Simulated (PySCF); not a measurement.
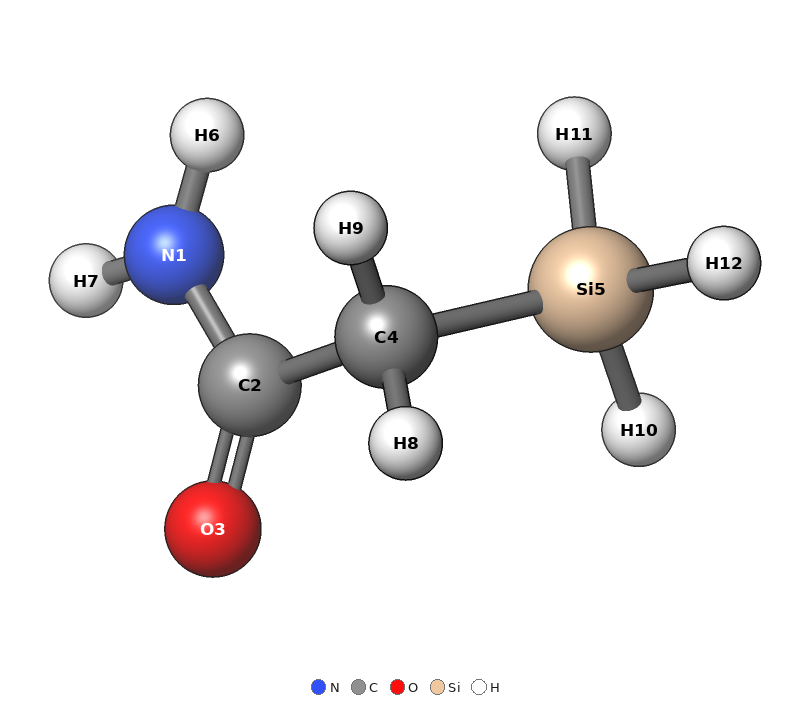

The computed structure is the end point of a PBE0-D3(BJ)/def2-SVP optimisation. No frequency run is at hand to confirm it as a minimum. Level of theory: delta-SCF UKS SCAN, pcX-2 on the ionised atom, pcseg-1 elsewhere, non-relativistic (PySCF 2.14.0).

Give the core-electron binding energies (to vacuum; p and d levels without spin–orbit splitting) of N1 1s, C2 1s, O3 1s, C4 1s, Si5 1s, Si5 2p.

| atom | level | binding energy (eV) |
| --- | --- | --- |
| N1 | 1s | 405.8 |
| C2 | 1s | 293.8 |
| O3 | 1s | 536.5 |
| C4 | 1s | 290.6 |
| Si5 | 1s | 1842.4 |
| Si5 | 2p | 107.2 |

The PySCF run behind this (12 atoms in its input) took 40 s of wall time on one thread of Arm Neoverse V1, with a peak memory of 0.61 GiB. The host was shared, so the time is rough.
